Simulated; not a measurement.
System: Po⁶⁰⁺ (Z = 84, 24 electrons), configuration [Ar] 3d6. Computed with the in-house radial solver: scalar-relativistic Kohn-Sham, LDA (Slater exchange, Perdew-Wang correlation), spin-unpolarised, spherical densities, finite nucleus.

Wanted: the number of electrons inside radius r (solid) and the radial density 4πr²ρ (dashed).

The count levels off at 24 electrons. Half of them lie within 0.105 bohr, 90 % within 0.211 bohr and 99 % within 0.302 bohr. The radial density has minima at 0.0202 and 0.0953 bohr, where the count stands at 1.9 and 11.1; these part the shells that the density resolves.

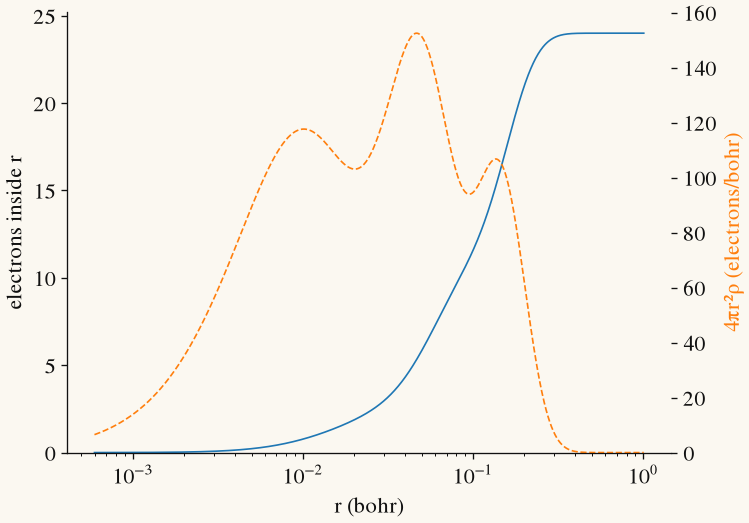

Run time: the run behind this took 0.08 s of wall time on one thread (processor not recorded).
